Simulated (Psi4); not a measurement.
Single-point calculation, with input and output: C₂H₆Al (part 1 of 2)

System: C₂H₆Al, multiplicity 2.
Method: MP2/def2-SVP, UHF (Psi4 1.11).

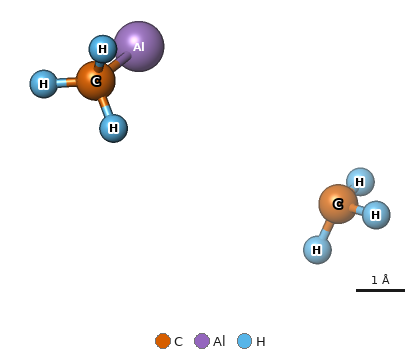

Figure 1. The structure as given in the input (ball-and-stick view, seen at a tilt). Sticks mark near contacts. Bond lengths as drawn: Al–C 1.97 Å and C–H 1.09 to 1.10 Å.

### Input (job.inp)
```
memory 1.6 GB

molecule {
  0 2
  C     -1.103302     4.764424    -2.433310
  Al     0.438398     4.339324    -1.279910
  C      0.877300    -1.111400     0.957800
  H     -1.760402     3.898324    -2.560810
  H     -0.774502     5.094724    -3.423710
  H     -1.694102     5.583824    -2.011510
  H      0.915300    -1.838200     0.137400
  H     -0.021800    -1.337900     1.543500
  H      1.748700    -1.270300     1.594400
  units angstrom
  symmetry c1
}

set basis def2-SVP
set reference uhf
set num_frozen_docc 7

set reference uhf
set stability_analysis follow
set max_attempts 5
energy('scf')
set stability_analysis none
set guess read
set guess_mix false

energy('mp2')
print_variables()
```

Launched with:
```bash
psi4 job.inp job.out -n 1
```

### Output
```
Psi4 1.11 release

   => Loading Basis Set <=

    Name: DEF2-SVP
    Role: ORBITAL
    Keyword: BASIS

         ---------------------------------------------------------
                                   SCF
                              UHF Reference
                        1 Threads,   1525 MiB Core
         ---------------------------------------------------------

  ==> Geometry <==

    Molecular point group: c1
    Full point group: C1

    Geometry (in Angstrom), charge = 0, multiplicity = 2:

       Center              X                  Y                   Z               Mass
    ------------   -----------------  -----------------  -----------------  -----------------
         C           -1.235120427748     1.763683969870    -1.433849342349    12.000000000000
         AL           0.306579572252     1.338583969870    -0.280449342349    26.981538530000
         C            0.745481572252    -4.112140030130     1.957260657651    12.000000000000
         H           -1.892220427748     0.897583969870    -1.561349342349     1.007825032230
         H           -0.906320427748     2.093983969870    -2.424249342349     1.007825032230
         H           -1.825920427748     2.583083969870    -1.012049342349     1.007825032230
         H            0.783481572252    -4.838940030130     1.136860657651     1.007825032230
         H           -0.153618427748    -4.338640030130     2.542960657651     1.007825032230
         H            1.616881572252    -4.271040030130     2.593860657651     1.007825032230

  Running in c1 symmetry.

  Rotational constants: A =      0.52176  B =      0.03605  C =      0.03414 [cm^-1]
  Rotational constants: A =  15641.99800  B =   1080.63756  C =   1023.56606 [MHz]
  Nuclear repulsion =   64.226259227125269

  Charge       = 0
  Multiplicity = 2
  Electrons    = 31
  Nalpha       = 16
  Nbeta        = 15

  ==> Algorithm <==

  SCF Algorithm Type is DF.
  DIIS enabled.
  MOM disabled.
  Fractional occupation disabled.
  Guess Type is SAD.
  Energy threshold   = 1.00e-06
  Density threshold  = 1.00e-06
  Integral threshold = 1.00e-12

  ==> Primary Basis <==

  Basis Set: DEF2-SVP
    Blend: DEF2-SVP
    Number of shells: 38
    Number of basis functions: 76
    Number of Cartesian functions: 79
    Spherical Harmonics?: true
    Max angular momentum: 2

   => Loading Basis Set <=

    Name: (DEF2-SVP AUX)
    Role: JKFIT
    Keyword: DF_BASIS_SCF

  ==> Integral Setup <==

  DFHelper Memory: AOs need 0.015 GiB; user supplied 1.118 GiB.
  SCF_SUBTYPE=INCORE selected. In-core MEM_DF algorithm will be used.
  Using in-core AOs.

  ==> MemDFJK: Density-Fitted J/K Matrices <==

    J tasked:                   Yes
    K tasked:                   Yes
    wK tasked:                   No
    Memory [MiB]:              1144
    Algorithm:                 Core
    Schwarz Cutoff:           1E-12
    Mask sparsity (%):      21.8490
    Fitting Condition:        1E-10

   => Auxiliary Basis Set <=

  Basis Set: (DEF2-SVP AUX)
    Blend: DEF2-UNIVERSAL-JKFIT
    Number of shells: 124
    Number of basis functions: 386
    Number of Cartesian functions: 453
    Spherical Harmonics?: true
    Max angular momentum: 4

  Minimum eigenvalue in the overlap matrix is 1.4657334679E-02.
  Reciprocal condition number of the overlap matrix is 2.8106985716E-03.
    Using symmetric orthogonalization.

  ==> Pre-Iterations <==

  SCF Guess: Superposition of Atomic Densities via on-the-fly atomic UHF (no occupation information).

   -------------------------
    Irrep   Nso     Nmo
   -------------------------
     A         76      76
   -------------------------
    Total      76      76
   -------------------------

  ==> Iterations <==

                           Total Energy        Delta E     RMS |[F,P]|

   @DF-UHF iter SAD:  -319.56376501569667   -3.19564e+02   0.00000e+00
   @DF-UHF iter   1:  -320.45848576039504   -8.94721e-01   7.70808e-03 DIIS/ADIIS
   @DF-UHF iter   2:  -320.22202673781010    2.36459e-01   8.96142e-03 DIIS/ADIIS
   @DF-UHF iter   3:  -320.63045740919250   -4.08431e-01   3.70121e-03 DIIS/ADIIS
   @DF-UHF iter   4:  -320.86630285523154   -2.35845e-01   2.17913e-03 DIIS/ADIIS
   @DF-UHF iter   5:  -320.89617618796166   -2.98733e-02   1.70384e-03 DIIS/ADIIS
   @DF-UHF iter   6:  -320.90818280153786   -1.20066e-02   9.79752e-04 DIIS/ADIIS
   @DF-UHF iter   7:  -320.91270503738281   -4.52224e-03   4.31383e-04 DIIS/ADIIS
   @DF-UHF iter   8:  -320.91384164644757   -1.13661e-03   7.13376e-05 DIIS
   @DF-UHF iter   9:  -320.91389528448724   -5.36380e-05   2.45824e-05 DIIS
   @DF-UHF iter  10:  -320.91390259802222   -7.31353e-06   7.02703e-06 DIIS
   @DF-UHF iter  11:  -320.91390346649456   -8.68472e-07   4.45830e-06 DIIS
   @DF-UHF iter  12:  -320.91390378402690   -3.17532e-07   1.91942e-06 DIIS
   @DF-UHF iter  13:  -320.91390392420652   -1.40180e-07   1.70006e-06 DIIS
   @DF-UHF iter  14:  -320.91390404238695   -1.18180e-07   1.66448e-06 DIIS
   @DF-UHF iter  15:  -320.91390403938442    3.00253e-09   1.65761e-06 DIIS
   @DF-UHF iter  16:  -320.91390403563634    3.74808e-09   1.65702e-06 DIIS
   @DF-UHF iter  17:  -320.91390405401978   -1.83834e-08   1.65996e-06 DIIS
   @DF-UHF iter  18:  -320.91390369530779    3.58712e-07   1.59479e-06 DIIS
   @DF-UHF iter  19:  -320.91390217973918    1.51557e-06   1.25598e-06 DIIS
   @DF-UHF iter  20:  -320.91390053850563    1.64123e-06   4.53364e-07 DIIS
   @DF-UHF iter  21:  -320.91390046093545    7.75702e-08   1.35542e-07 DIIS
  Energy and wave function converged.

    Negative totally symmetric eigenvalue detected: -0.004265
    Wavefunction unstable!
    Lowest UHF->UHF stability eigenvalues:
       A -0.004265

    Rotating orbitals by 0.5 * pi / 2 radians along unstable eigenvector.
    Running SCF again with the rotated orbitals.
   @DF-UHF iter  22:  -320.72996914867599   -3.20730e+02   2.14953e-03 DIIS/ADIIS
   @DF-UHF iter  23:  -320.85053706810140   -1.20568e-01   1.31308e-03 DIIS/ADIIS
   @DF-UHF iter  24:  -320.89488696890317   -4.43499e-02   6.28372e-04 DIIS/ADIIS
   @DF-UHF iter  25:  -320.90828436914109   -1.33974e-02   3.14633e-04 DIIS/ADIIS
   @DF-UHF iter  26:  -320.91158372978134   -3.29936e-03   1.82439e-04 DIIS/ADIIS
   @DF-UHF iter  27:  -320.91331562412233   -1.73189e-03   8.08257e-05 DIIS
   @DF-UHF iter  28:  -320.91369979751130   -3.84173e-04   4.41228e-05 DIIS
   @DF-UHF iter  29:  -320.91386416595429   -1.64368e-04   2.23016e-05 DIIS
   @DF-UHF iter  30:  -320.91392965972415   -6.54938e-05   1.17217e-05 DIIS
   @DF-UHF iter  31:  -320.91395513054465   -2.54708e-05   6.04088e-06 DIIS
   @DF-UHF iter  32:  -320.91396417693034   -9.04639e-06   2.86403e-06 DIIS
   @DF-UHF iter  33:  -320.91396677200612   -2.59508e-06   1.23801e-06 DIIS
   @DF-UHF iter  34:  -320.91396731664111   -5.44635e-07   6.26402e-07 DIIS
    Wavefunction stable under totally symmetric rotations.
    Lowest totally symmetric eigenvalue: 0.000147
    Lowest UHF->UHF stability eigenvalues:
       A 0.000147

    Stability analysis over.

  ==> Post-Iterations <==

   @Spin Contamination Metric:   7.019745088E-02
   @S^2 Expected:                7.500000000E-01
   @S^2 Observed:                8.201974509E-01
   @S   Expected:                5.000000000E-01
   @S   Observed:                5.000000000E-01

    Orbital Energies [Eh]
    ---------------------

    Alpha Occupied:

       1A    -58.445989     2A    -11.253299     3A    -11.187399
       4A     -4.880119     5A     -3.193823     6A     -3.193244
       7A     -3.190410     8A     -0.939344     9A     -0.905298
      10A     -0.561223    11A     -0.556741    12A     -0.538394
      13A     -0.534048    14A     -0.471008    15A     -0.433541
      16A     -0.277232

    Alpha Virtual:

      17A      0.054197    18A      0.055978    19A      0.141776
      20A      0.194906    21A      0.244067    22A      0.262708
      23A      0.262743    24A      0.265058    25A      0.266325
      26A      0.267825    27A      0.494458    28A      0.496616
      29A      0.546089    30A      0.564257    31A      0.566697
      32A      0.589825    33A      0.592484    34A      0.625685
      35A      0.629310    36A      0.641597    37A      0.681512
      38A      0.795523    39A      0.803262    40A      0.812623
      41A      0.889919    42A      0.898425    43A      0.908678
      44A      0.912576    45A      0.941910    46A      0.943324
      47A      0.995166    48A      1.105376    49A      1.384074
      50A      1.389850    51A      1.487607    52A      1.496935
      53A      1.765084    54A      1.809414    55A      1.819427
      56A      1.940803    57A      1.946113    58A      2.032008
      59A      2.039799    60A      2.122303    61A      2.213564
      62A      2.224086    63A      2.262325    64A      2.270588
      65A      2.490021    66A      2.569306    67A      2.726706
      68A      2.730160    69A      2.757309    70A      2.764840
      71A      2.997116    72A      3.039812    73A      3.251454
      74A      3.252717    75A      3.287168    76A      3.297471

    Beta Occupied:

       1A    -58.445986     2A    -11.225623     3A    -11.187397
       4A     -4.880113     5A     -3.193821     6A     -3.193242
       7A     -3.190405     8A     -0.905295     9A     -0.860963
      10A     -0.541789    11A     -0.538395    12A     -0.537186
      13A     -0.534039    14A     -0.471005    15A     -0.277216

    Beta Virtual:

      16A      0.053757    17A      0.055987    18A      0.117481
      19A      0.141788    20A      0.203934    21A      0.245029
      22A      0.262725    23A      0.262752    24A      0.267942
      25A      0.280664    26A      0.281681    27A      0.495810
      28A      0.496717    29A      0.546427    30A      0.564342
      31A      0.566658    32A      0.602403    33A      0.605681
      34A      0.625824    35A      0.629628    36A      0.681508
      37A      0.774648    38A      0.803298    39A      0.813082
      40A      0.834309    41A      0.898405    42A      0.910607
      43A      0.931220    44A      0.935153    45A      0.941900
      46A      0.943334    47A      0.995174    48A      1.105378
      49A      1.418684    50A      1.424790    51A      1.487610
      52A      1.496936    53A      1.806789    54A      1.819427
      55A      1.822704    56A      1.944788    57A      1.949998
      58A      2.032008    59A      2.039804    60A      2.122304
      61A      2.247925    62A      2.258547    63A      2.262324
      64A      2.270592    65A      2.529505    66A      2.569308
      67A      2.756908    68A      2.757319    69A      2.760327
      70A      2.764843    71A      3.013198    72A      3.039813
      73A      3.271017    74A      3.272287    75A      3.287169
      76A      3.297472

    Final Occupation by Irrep:
              A
    DOCC [    15 ]
    SOCC [     1 ]
    NA   [    16 ]
    NB   [    15 ]

  @DF-UHF Final Energy:  -320.91396731664111

   => Energetics <=

    Nuclear Repulsion Energy =             64.2262592271252686
    One-Electron Energy =                -569.7367260509104199
    Two-Electron Energy =                 184.5964995071440171
    Total Energy =                       -320.9139673166411058

  UHF NO Occupations:
  HONO-2 :   14  A 1.9985465
  HONO-1 :   15  A 1.9681707
  HONO-0 :   16  A 1.0000000
  LUNO+0 :   17  A 0.0318293
  LUNO+1 :   18  A 0.0014535
  LUNO+2 :   19  A 0.0011583
  LUNO+3 :   20  A 0.0011037

Computation Completed

Properties will be evaluated at   0.000000,   0.000000,   0.000000 [a0]

Properties computed using the SCF density matrix

 Multipole Moments:

 ------------------------------------------------------------------------------------
     Multipole            Electronic (a.u.)      Nuclear  (a.u.)        Total (a.u.)
 ------------------------------------------------------------------------------------

 L = 1.  Multiply by 2.5417464519 to convert [e a0] to [Debye]
 Dipole X            :          2.2225953           -2.5133646           -0.2907693
 Dipole Y            :          8.4630911           -8.6230337           -0.1599427
 Dipole Z            :         -1.5885881            1.4563371           -0.1322510
 Magnitude           :                                                    0.3572377

 ------------------------------------------------------------------------------------

	total time  =         10 seconds =       0.17 minutes

    SCF Algorithm Type (re)set to DF.

   => Loading Basis Set <=

    Name: DEF2-SVP
    Role: ORBITAL
    Keyword: BASIS

         ---------------------------------------------------------
                                   SCF
                              UHF Reference
                        1 Threads,   1525 MiB Core
         ---------------------------------------------------------

  ==> Geometry <==

    Molecular point group: c1
    Full point group: C1

    Geometry (in Angstrom), charge = 0, multiplicity = 2:
```

Timing: the Psi4 run behind this (9 atoms in its input) needed 27 s of wall time on one thread of Intel Xeon at 2.5 GHz (Skylake/Cascade Lake). The host was shared, so the time is rough.
